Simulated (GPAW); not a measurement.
**Core-hole calculation of the Cu K edge in YCu (Pm-3m)**

What does one-electron theory with a core hole give for the Cu K edge of YCu (Pm-3m)?

Method: X-ray absorption from dipole matrix elements to empty bands, plane-wave PAW LDA, in GPAW 26.7.0.

## Step 1: Set-up

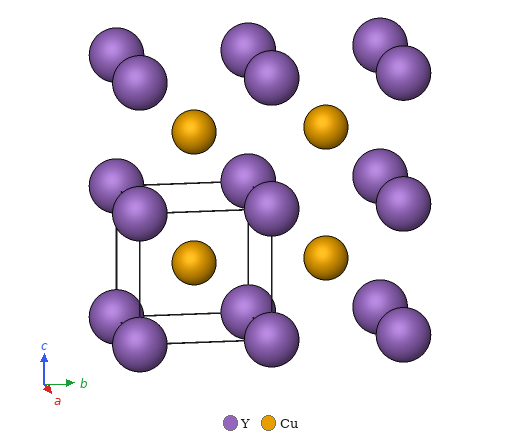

Start, viewed slightly off an axis; yttrium purple, copper orange. 1×2×2 cells are drawn. Some periodic images of atoms are drawn too.

Structure file:

```
Y Cu
1.0
     3.45812    0.00000    0.00000
     0.00000    3.45812    0.00000
     0.00000    0.00000    3.45812
Y Cu
1 1
Direct
  0.00000 0.00000 0.00000
  0.50000 0.50000 0.50000
```

## Step 2: The field without a hole

A plain self-consistent run shows whether there is a gap, which decides the set-up of the core-hole run.

scf.py reads:

```python
import numpy as np
from ase import Atoms
from ase.parallel import parprint, paropen
from gpaw import GPAW, PW, FermiDirac, Mixer, MixerDif, setup_paths
from gpaw.test import gen
setup_paths.insert(0, '.')
gen('Cu', name='nch1s', xcname='LDA', corehole=(1, 0, 0), write_xml=True)
from gpaw.mpi import world
world.barrier()

atoms = Atoms('YCu',
    cell=[[3.45811539, 0, 0],
     [0, 3.45811539, 0],
     [0, 0, 3.45811539]],
    scaled_positions=[[0, 0, 0],
     [0.5, 0.5, 0.5]],
    pbc=True)
atoms.calc = calc = GPAW(legacy_gpaw=True, mode=PW(430), xc='LDA', setups={1: 'nch1s'},
    kpts={'size': (7, 7, 7), 'gamma': True}, occupations=FermiDirac(0.05),
    charge=0, mixer=Mixer(0.1, 5, 50), maxiter=150,
    convergence={'density': 0.0001}, txt='scf.txt')
energy = atoms.get_potential_energy() + calc.get_reference_energy()
ef = calc.get_fermi_level()
out = dict(energy=energy, fermi=ef, forces=atoms.get_forces().tolist())
parprint(f'all-electron energy {energy:.4f} eV, Fermi level {ef:.4f} eV')
ev = np.array([[calc.get_eigenvalues(k, s) for k in range(len(calc.get_ibz_k_points()))] for s in range(calc.get_number_of_spins())])
out['homo'], out['lumo'], out['counts'] = ev[ev < ef].max(), ev[ev > ef].min(), sorted(set((ev < ef).sum((0, 2)).tolist()))
out['filled'] = (ev[:, 0] < ef).sum(1).tolist()
import json
with paropen('out.json', 'w') as f:
    json.dump(out, f)
```

Launch:

```
> OMP_NUM_THREADS=1 mpirun -n 4 gpaw python scf.py
```

Numbers of over 12 decimals in the logs are rounded to 6 here.

What it wrote:

```text
Input parameters:
  convergence: {density: 0.0001}
  kpts: {gamma: True,
         size: (7, 7, 7)}
  maxiter: 150
  mixer: {backend: pulay,
          beta: 0.1,
          method: separate,
          nmaxold: 5,
          weight: 50}
  mode: {ecut: 430.0,
         name: pw}
  occupations: {fixmagmom: False,
                name: fermi-dirac,
                width: 0.05}
  setups: {1: nch1s}

Initialize ...

[... PAW data sets ...]

Reference energy: -136938.983476  # eV

Spin-paired calculation

[... convergence settings ...]
Symmetries present (total): 48
  [... symmetry matrices ...]

343 k-points: 7 x 7 x 7 Monkhorst-Pack grid
20 k-points in the irreducible part of the Brillouin zone
       k-points in crystal coordinates                weights
   0:     0.00000000    0.00000000    0.00000000          1/343
   1:     0.14285714    0.00000000    0.00000000          6/343
   2:     0.14285714    0.14285714    0.00000000         12/343
   3:     0.14285714    0.14285714    0.14285714          8/343
   4:     0.28571429    0.00000000    0.00000000          6/343
   5:     0.28571429    0.14285714    0.00000000         24/343
   6:     0.28571429    0.14285714    0.14285714         24/343
   7:     0.28571429    0.28571429    0.00000000         12/343
   8:     0.28571429    0.28571429    0.14285714         24/343
   9:     0.28571429    0.28571429    0.28571429          8/343
          ...
  19:     0.42857143    0.42857143    0.42857143          8/343

Wave functions: Plane wave expansion
  Cutoff energy: 430.000 eV
  Number of coefficients (min, max): 820, 861
  Pulay-stress correction: 0.000000 eV/Ang^3 (de/decut=0.000000)
  Using FFTW library
  Wavefunction extrapolation:
    Improved wavefunction reuse through dual PAW basis

Occupation numbers: Fermi-Dirac:
  width: 0.0500  # eV

Eigensolver
   Davidson(niter=2)

Densities:
  Coarse grid: 18*18*18 grid
  Fine grid: 36*36*36 grid
  Total Charge: 0.000000

Density mixing:
  Method: separate
  Backend: pulay
  Linear mixing parameter: 0.1
  old densities: 5
  Width of damping distribution: 1.1
  Damping of long wavelength oscillations: 50

[... Hamiltonian set-up ...]
Number of atoms: 2
Number of atomic orbitals: 22
Number of bands in calculation: 18
Number of valence electrons: 22
Bands to converge: occupied

... initialized

Initializing position-dependent things.

Density initialized from atomic densities
Creating initial wave functions:
  18 bands from LCAO basis set

Positions:
   0 Y      0.000000    0.000000    0.000000    ( 0.0000,  0.0000,  0.0000)
   1 Cu     1.729058    1.729058    1.729058    ( 0.0000,  0.0000,  0.0000)

Unit cell:
           periodic     x           y           z      points  spacing
  1. axis:    yes    3.458115    0.000000    0.000000    18     0.1921
  2. axis:    yes    0.000000    3.458115    0.000000    18     0.1921
  3. axis:    yes    0.000000    0.000000    3.458115    18     0.1921

  Lengths:   3.458115   3.458115   3.458115
  Angles:   90.000000  90.000000  90.000000

Effective grid spacing dv^(1/3) = 0.1921

iter:   1   -12.416282
iter:   2   -10.423818   -0.74  -1.13
iter:   3   -10.354686   -2.16  -1.47
iter:   4   -10.234966   -1.89  -1.55
iter:   5   -10.244695   -2.33  -1.99
iter:   6   -10.229411   -2.85  -2.33
iter:   7   -10.227897   -3.63  -2.87
iter:   8   -10.227835c  -5.72  -3.24
iter:   9   -10.227929c  -4.64  -3.33
iter:  10   -10.227993c  -3.96  -3.12
iter:  11   -10.227789c  -4.77  -3.31
iter:  12   -10.227783c  -6.07  -4.26c
iter:  13   -10.227784c  -7.81c -4.37c

Converged after 13 iterations.

Dipole moment: (-0.000000, -0.000000, -0.000000) |e|*Ang

Energy contributions relative to reference atoms: (reference = -136938.983476)

Kinetic:        -14.771111
Potential:      +11.963285
External:        +0.000000
XC:              -7.344191
Entropy (-ST):   -0.018272
Local:           -0.066631
SIC:             +0.000000
--------------------------
Free energy:    -10.236920
Extrapolated:   -10.227784

Showing only first 2 kpts
 Kpt  Band  Eigenvalues  Occupancy
  0     9      4.39973    2.00000
  0    10      7.77700    0.00020
  0    11      7.77700    0.00020
  0    12     12.07348    0.00000

  1     9      4.41510    2.00000
  1    10      7.75819    0.00029
  1    11      7.76825    0.00024
  1    12     10.96462    0.00000

Fermi level: 7.31687

No gap
No difference between direct/indirect transitions

Forces in eV/Ang:
  0 Y    -0.00000    0.00000   -0.00000
  1 Cu    0.00000    0.00000    0.00000
Scalar-relativistic atomic LDA calculation for Cu (Copper, Z=29)
Core hole in 1s state (1s occupation: 2.0)
600 radial gridpoints.
|------------------------------------------------|
|------------------------------------------------|
[... the atom generator's iteration count ...]

Energy contributions:
-------------------------
Kinetic:    +1675.285700
XC:           -64.895881
Potential:  -3262.312180
-------------------------
Total:      -1651.922361

state      eigenvalue         ekin         rmax
-----------------------------------------------
1s^2.0 :  -324.467727   418.664247        0.034
2s^2.0 :   -38.956231    78.634526        0.197
2p^6.0 :   -33.679353    76.825479        0.158
3s^2.0 :    -4.193271    17.288793        0.614
3p^6.0 :    -2.647366    15.189343        0.619
3d^10.0:    -0.195673     9.285239        0.600
4s^1.0 :    -0.178486     1.169252        2.257
4p^0.0 :    -0.028757     0.396770        3.504
-----------------------------------------------
(units: Bohr and Hartree)

Generating PAW setup
Kinetic energy of the core from tauc = 1596.294566
Cutoffs:
rc(s)=2.200
rc(p)=2.200
rc(d)=2.000
rc(vbar)=1.800
rc(comp)=2.000
rc(nct)=2.200

Kinetic energy of the core states: 1581.264061
Charge: 0.0
Core electrons: 18.0
Valence electrons: 11.0
Pseudo-core charge: 0.387458
Shape function alpha=2.500
Pseudo-electron charge 4.216968
state    eigenvalue         norm
--------------------------------
4s(1) :    -0.178486     1.057125
*s    :     0.821514
4p(0) :    -0.028757     1.001617
*p    :     0.971243
3d(10):    -0.195673     0.277238
*d    :     0.804327
--------------------------------

Diagonalizing with gridspacing h=0.050

state   all-electron     PAW
-------------------------------
4s:      -0.178486    -0.178572
4p:      -0.028757    -0.028678
3d:      -0.195673    -0.196155
*f:                    0.071609
-------------------------------
all-electron energy -136949.2113 eV, Fermi level 7.3169 eV
```

It took 5.3 s on 4 MPI ranks of Arm Neoverse V2, shared host; peak memory 0.16 GiB; 21 s of CPU time.

The mesh shows no gap, so the system is treated as a metal and the core electron is put at the Fermi level (neutral cell).

## Step 3: Spectrum without a core hole, Cu atom 2

Without a hole the spectrum is the empty density of states of the right symmetry on the absorber, weighted by matrix elements. It needs only the small cell and serves as the baseline. The data set with a hole of occupation 0 only carries the core orbital.

The absorber has 8 Y at 2.99 Å and 6 Cu at 3.46 Å (cube and octahedron, as in bcc, site symmetry m-3m).

xas.py reads:

```python
import numpy as np
from ase import Atoms
from ase.parallel import parprint, paropen
from gpaw import GPAW, PW, FermiDirac, Mixer, MixerDif, setup_paths
from gpaw.test import gen
setup_paths.insert(0, '.')
gen('Cu', name='nch1s', xcname='LDA', corehole=(1, 0, 0), write_xml=True)
from gpaw.mpi import world
world.barrier()

atoms = Atoms('YCu',
    cell=[[3.45811539, 0, 0],
     [0, 3.45811539, 0],
     [0, 0, 3.45811539]],
    scaled_positions=[[0, 0, 0],
     [0.5, 0.5, 0.5]],
    pbc=True)
atoms.calc = calc = GPAW(legacy_gpaw=True, mode=PW(430), xc='LDA', setups={1: 'nch1s'},
    kpts={'size': (10, 10, 10), 'gamma': True}, occupations=FermiDirac(0.1),
    charge=0, mixer=Mixer(0.1, 5, 50), maxiter=150,
    convergence={'density': 0.0001}, txt='scf.txt')
energy = atoms.get_potential_energy() + calc.get_reference_energy()
ef = calc.get_fermi_level()
out = dict(energy=energy, fermi=ef, forces=atoms.get_forces().tolist())
parprint(f'all-electron energy {energy:.4f} eV, Fermi level {ef:.4f} eV')
ev = np.array([[calc.get_eigenvalues(k, s) for k in range(len(calc.get_ibz_k_points()))] for s in range(calc.get_number_of_spins())])
out['homo'], out['lumo'], out['counts'] = ev[ev < ef].max(), ev[ev > ef].min(), sorted(set((ev < ef).sum((0, 2)).tolist()))
out['filled'] = (ev[:, 0] < ef).sum(1).tolist()

from ase.units import Ha
from gpaw.xas import dipole_matrix_elements
nb = int(calc.get_number_of_electrons() / 2) + 33
top = nb
nscf = calc.fixed_density(kpts={'size': (7, 7, 7), 'gamma': True},
    convergence={'eigenstates': 1.0}, txt='nscf.txt')
nscf.diagonalize_full_hamiltonian(nbands=nb)
cell = atoms.cell.array
ops = [cell.T @ U.T @ np.linalg.inv(cell.T) for U in nscf.wfs.kd.symmetry.op_scc]
E = np.arange(-25, 34, 0.1)
fwhm = np.interp(E, [4, 25], [1.55, 3.5])
Y, X, zero, highest = 0, 0, 1e9, 1e9
for spin in range(nscf.get_number_of_spins()):
    wfs = nscf.wfs
    A = dipole_matrix_elements(wfs.setups[1])
    eps = np.zeros((wfs.kd.nibzkpts, nb))
    d = np.zeros((3, A.shape[1], wfs.kd.nibzkpts, nb), complex)
    for kpt in wfs.kpt_u:
        if kpt.s == spin and 1 in kpt.P_ani:
            eps[kpt.k] = kpt.eps_n * Ha
            d[:, :, kpt.k] = (kpt.weight * wfs.nspins / 2) ** 0.5 * np.inner(A, kpt.P_ani[1])
    world.sum(eps)
    world.sum(d)
    T = np.einsum('amkn,bmkn->abkn', d, d.conj()).real
    T = sum(np.einsum('ai,ijkn,bj->abkn', R, T, R) for R in ops) / len(ops)
    empty = eps > ef
    zero, highest = min(zero, eps[empty].min()), min(highest, eps[:, top - 1].min())
    lines = [(eps, T, empty)] if spin == 0 else lines + [(eps, T, empty)]
for eps, T, empty in lines:
    f = np.einsum('aakn->akn', T).reshape(3, -1)
    x = eps.ravel() - zero
    w = np.interp(x, E, fwhm) / 2.35482
    g = np.exp(-0.5 * ((E[:, None] - x) / w) ** 2) / (w * (2 * np.pi) ** 0.5)
    Y = Y + (f * empty.ravel()) @ g.T
    X = X + (f * ~empty.ravel()) @ g.T
out.update(E=E.round(2).tolist(), xas=Y.tolist(), xes=X.tolist(), zero=zero, valid=highest - zero, nk=len(eps), nb=nb)
for i in range(0, len(E), 10):
    parprint(f'{E[i]:7.2f}', *(f'{v:10.3e}' for v in Y[:, i]))
import json
with paropen('out.json', 'w') as f:
    json.dump(out, f)
```

Launch:

```
> OMP_NUM_THREADS=1 mpirun -n 4 gpaw python xas.py
```

What it wrote:

```text
Input parameters:
  convergence: {density: 0.0001}
  kpts: {gamma: True,
         size: (10, 10, 10)}
  maxiter: 150
  mixer: {backend: pulay,
          beta: 0.1,
          method: separate,
          nmaxold: 5,
          weight: 50}
  mode: {ecut: 430.0,
         name: pw}
  occupations: {fixmagmom: False,
                name: fermi-dirac,
                width: 0.1}
  setups: {1: nch1s}

Initialize ...

[...]
*d    :     0.804327
--------------------------------

Diagonalizing with gridspacing h=0.050

state   all-electron     PAW
-------------------------------
4s:      -0.178486    -0.178572
4p:      -0.028757    -0.028678
3d:      -0.195673    -0.196155
*f:                    0.071609
-------------------------------
all-electron energy -136949.2414 eV, Fermi level 7.3034 eV
[...]
32.00  1.919e-07  1.919e-07  1.919e-07
  33.00  2.022e-07  2.022e-07  2.022e-07
[key lines of the parts left out:]
Converged after 13 iterations.
Dipole moment: (0.000000, 0.000000, 0.000000) |e|*Ang
Free energy:    -10.279335
Fermi level: 7.30340
```

The job ended after 14 s (4 MPI ranks; peak memory 0.26 GiB).

The Cu K spectrum, Cu atom 2, no core hole (energy from the lowest empty level; intensity scaled to a mean of 1 over the first 20 eV):

```
E (eV)  intensity
  -2.0       0.00
  -0.5       0.27
   1.0       0.76
   2.5       0.77
   4.0       0.42
   5.5       0.60
   7.0       0.81
   8.5       1.05
  10.0       1.80
  11.5       1.53
  13.0       1.20
  14.5       1.14
  16.0       1.13
  17.5       1.01
  19.0       0.87
  20.5       0.94
  22.0       1.16
  23.5       1.28
  25.0       1.33
  26.5       1.35
  28.0       1.26
  29.5       1.15
  31.0       1.15
```

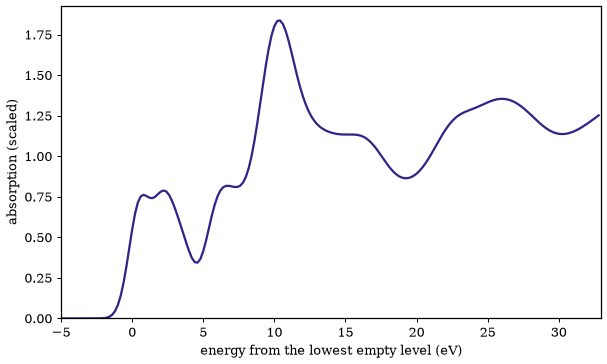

The Cu K edge, Cu atom 2, no core hole: main maxima at 2.2, 10.4 and 26.0 eV.

Main maxima below 30 eV (height): 2.2 eV (0.79), 10.4 eV (1.84) and 26.0 eV (1.35). A K edge sees empty p states on the absorber.

The same matrix elements for filled bands give the Cu K emission of Cu atom 2 (ground-state approximation; energy from the lowest empty level, largest value 1):

```
E (eV)  emission
 -24.0      0.00
 -22.5      0.01
 -21.0      0.00
 -19.5      0.00
 -18.0      0.00
 -16.5      0.00
 -15.0      0.00
 -13.5      0.00
 -12.0      0.00
 -10.5      0.00
  -9.0      0.00
  -7.5      0.00
  -6.0      0.02
  -4.5      0.12
  -3.0      0.32
  -1.5      0.70
   0.0      0.68
   1.5      0.02
   3.0      0.00
```

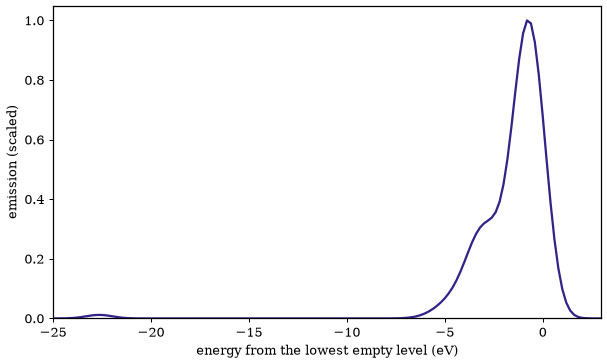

X-ray emission from the filled bands.

Emission maxima: -0.8 eV (1.00).

## Step 4: Supercell without a hole, the energy reference

The photon energy needs a difference of total energies, so the cell and mesh of the coming hole run are first run without a hole.

scf.py: that of step 2 with these lines changed.

```diff
@@ -10,11 +10,25 @@
 
-atoms = Atoms('YCu',
-    cell=[[3.45811539, 0, 0],
-     [0, 3.45811539, 0],
-     [0, 0, 3.45811539]],
+atoms = Atoms('Y8Cu8',
+    cell=[[6.91623078, 0, 0],
+     [0, 6.91623078, 0],
+     [0, 0, 6.91623078]],
     scaled_positions=[[0, 0, 0],
-     [0.5, 0.5, 0.5]],
+     [0, 0, 0.5],
+     [0, 0.5, 0],
+     [0.5, 0, 0],
+     [0, 0.5, 0.5],
+     [0.5, 0, 0.5],
+     [0.5, 0.5, 0],
+     [0.5, 0.5, 0.5],
+     [0.25, 0.25, 0.25],
+     [0.25, 0.25, 0.75],
+     [0.25, 0.75, 0.25],
+     [0.75, 0.25, 0.25],
+     [0.25, 0.75, 0.75],
+     [0.75, 0.25, 0.75],
+     [0.75, 0.75, 0.25],
+     [0.75, 0.75, 0.75]],
     pbc=True)
-atoms.calc = calc = GPAW(legacy_gpaw=True, mode=PW(430), xc='LDA', setups={1: 'nch1s'},
-    kpts={'size': (7, 7, 7), 'gamma': True}, occupations=FermiDirac(0.05),
+atoms.calc = calc = GPAW(legacy_gpaw=True, mode=PW(430), xc='LDA', setups={8: 'nch1s'},
+    kpts={'size': (3, 3, 3), 'gamma': True}, occupations=FermiDirac(0.1),
     charge=0, mixer=Mixer(0.1, 5, 50), maxiter=150,
```

Launch:

```
> OMP_NUM_THREADS=1 mpirun -n 4 gpaw python scf.py
```

What it wrote:

```text
Input parameters:
  convergence: {density: 0.0001}
  kpts: {gamma: True,
         size: (3, 3, 3)}
  maxiter: 150
  mixer: {backend: pulay,
          beta: 0.1,
          method: separate,
          nmaxold: 5,
          weight: 50}
  mode: {ecut: 430.0,
         name: pw}
  occupations: {fixmagmom: False,
                name: fermi-dirac,
                width: 0.1}
  setups: {8: nch1s}

Initialize ...

[...]
*s    :     0.821514
4p(0) :    -0.028757     1.001617
*p    :     0.971243
3d(10):    -0.195673     0.277238
*d    :     0.804327
--------------------------------

Diagonalizing with gridspacing h=0.050

state   all-electron     PAW
-------------------------------
4s:      -0.178486    -0.178572
4p:      -0.028757    -0.028678
3d:      -0.195673    -0.196155
*f:                    0.071609
-------------------------------
all-electron energy -1095594.0097 eV, Fermi level 7.2686 eV
[key lines of the parts left out:]
Converged after 17 iterations.
Dipole moment: (-0.000000, -0.000000, -0.000000) |e|*Ang
Free energy:    -82.279801
Fermi level: 7.26858
```

Wall time 43 s (4 MPI ranks); peak memory 0.29 GiB.

Reference energy: -1095594.010 eV with the cores included.

(Continued in part 2 of 2.)

[Banner, clock and machine lines of the logs are left out without a mark of their own.]

[Logs are printed without paths, hosts, clocks, repeated set-up lines and the standing remarks that a program may print on its own settings, such as how far it seeks lower states.]

[Hosts, paths, dates, database ids (printed as entryN), source tags and the programs' standing remarks are cut or masked in the printed files.]

[Lists of maxima count a maximum above −3 eV only where it reaches 4 % of the highest in the window and stands out from its surroundings by 2 % of it (1.5 % where it reaches 55 %); shoulders and weaker maxima are passed over, and of the rest the first, up to two pre-edge ones and the few strongest are named.]
